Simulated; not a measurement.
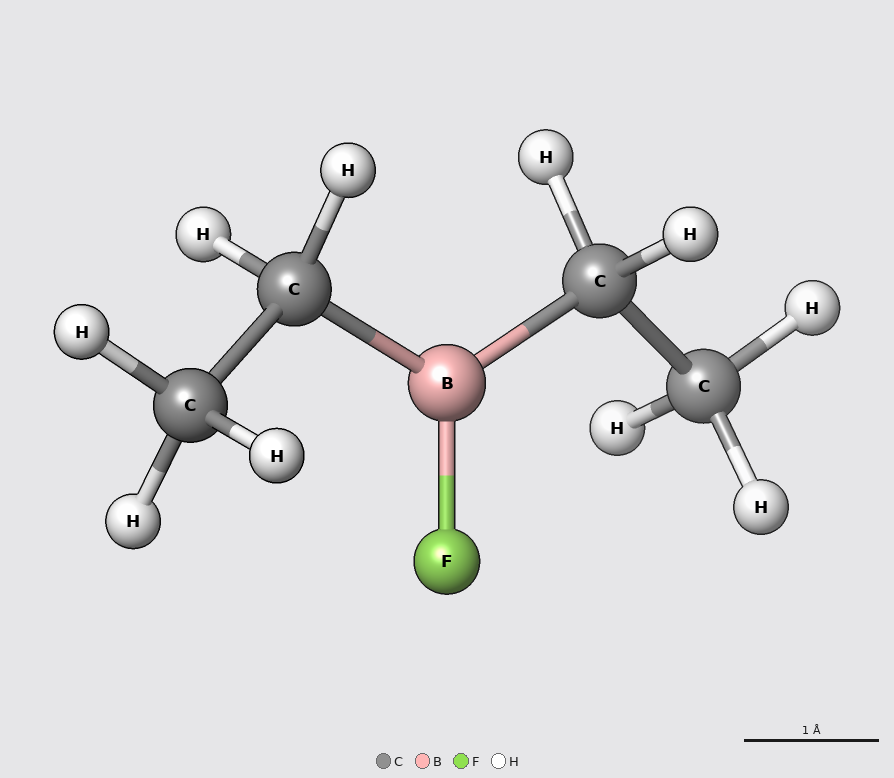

The structure as it stands in the input.

The calculation was set up as follows.

```yaml
crystal:
  periodic: [false, false, false]
  atoms:
    - {symbol: C, position_ang: [0.361976, -2.404596, -1.042845]}
    - {symbol: C, position_ang: [0.874825, -1.077428, -0.497916]}
    - {symbol: B, position_ang: [-0.204174, -0.081689, 0.048905]}
    - {symbol: F, position_ang: [-1.420263, -0.563878, 0.327291]}
    - {symbol: C, position_ang: [0.054600, 1.444755, 0.288873]}
    - {symbol: C, position_ang: [-0.942879, 2.171853, 1.182103]}
    - {symbol: H, position_ang: [-0.279198, -2.253624, -1.914756]}
    - {symbol: H, position_ang: [-0.233616, -2.934575, -0.296793]}
    - {symbol: H, position_ang: [1.180035, -3.062026, -1.345880]}
    - {symbol: H, position_ang: [1.501260, -0.560984, -1.235231]}
    - {symbol: H, position_ang: [1.559323, -1.257285, 0.346291]}
    - {symbol: H, position_ang: [1.082267, 1.585270, 0.645032]}
    - {symbol: H, position_ang: [0.061100, 1.899662, -0.714442]}
    - {symbol: H, position_ang: [-1.962690, 2.060523, 0.808226]}
    - {symbol: H, position_ang: [-0.929841, 1.771192, 2.198668]}
    - {symbol: H, position_ang: [-0.725529, 3.240431, 1.246772]}
basis:
  gaussian: {orbitals: "6-31G*"}
hamiltonian: {xc: {name: BLYP}}
md: {timestep: 0.5 fs, n_steps: 50, ensemble: nvt_langevin, temperature: 500, initial_velocities: maxwell_boltzmann, friction: 0.01, seed: 31}
```

Command:

```sh
dft run in.yaml --threads 4 --pin off --events-out ev --progress --plain --max-ram 11315MiB
```

What the program printed (its end):

```
mean field -7702.29907982 eV, -283.0542703775 hartree, gradient 1.2e-5 eV, S^2 0.000000; 1 other end points of the search recorded, 0 dependent functions left out
the calculation of the forces begins
reference -7702.29938594 eV, -283.0542816272 hartree; 24, 24 occupied and 86, 86 virtual orbitals, 1381 factors
md step    50: t =    25.00 fs  T =   261.7 K  F+E_penalty+E_count = -7702.29907982 eV  E_kin = 0.541277 eV  (48 SCF iters)
Total energy: -7702.29938594 eV, -283.0542816272 hartree
Atom 0 at     0.341176    -2.399435    -0.980492 Å, force    -1.602918     1.319765    -1.230992 eV/Å
Atom 1 at     0.954234    -1.024109    -0.507398 Å, force    -1.132747    -1.061701    -0.092791 eV/Å
Atom 2 at    -0.190064    -0.099492     0.047759 Å, force    -0.104566     0.330454     0.334553 eV/Å
Atom 3 at    -1.339851    -0.722981     0.470456 Å, force     0.595051     0.735030    -0.226315 eV/Å
Atom 4 at     0.057587     1.468510     0.256958 Å, force    -0.327022    -0.708175     1.056954 eV/Å
Atom 5 at    -1.037218     2.259216     0.953077 Å, force    -1.662394    -0.500958     0.636912 eV/Å
Atom 6 at    -0.289244    -2.218880    -1.965331 Å, force     1.200483    -0.357961     1.488743 eV/Å
Atom 7 at    -0.377343    -2.885405    -0.296872 Å, force     0.137540     0.438429     0.277394 eV/Å
Atom 8 at     1.088505    -3.121065    -1.168948 Å, force     1.208907    -1.086095    -0.608747 eV/Å
Atom 9 at     1.552566    -0.584395    -1.298118 Å, force     0.031133     0.408403    -0.727731 eV/Å
Atom 10 at     1.721701    -1.115629     0.269097 Å, force     0.070405    -0.447920     0.620447 eV/Å
Atom 11 at     0.985243     1.497551     0.878495 Å, force    -0.024256     0.134604    -0.253598 eV/Å
Atom 12 at     0.282209     1.953436    -0.664237 Å, force     0.665952     0.402284    -1.320046 eV/Å
Atom 13 at    -1.994282     2.287471     0.383498 Å, force     0.360190    -0.036430    -0.255368 eV/Å
Atom 14 at    -1.344434     1.686639     1.853413 Å, force     0.144045     0.469083     0.217725 eV/Å
Atom 15 at    -0.842228     3.308753     1.219070 Å, force     0.440197    -0.038813     0.082860 eV/Å
Dipole moment:     0.219388     0.079817    -0.061684 e Å
```

The calculation finished and met its thresholds.

Cost: the run behind this (16 atoms in its input) took 41 s (wall time) on 4 threads of Intel Xeon 6975P-C. The host was shared, and the program was a development build.
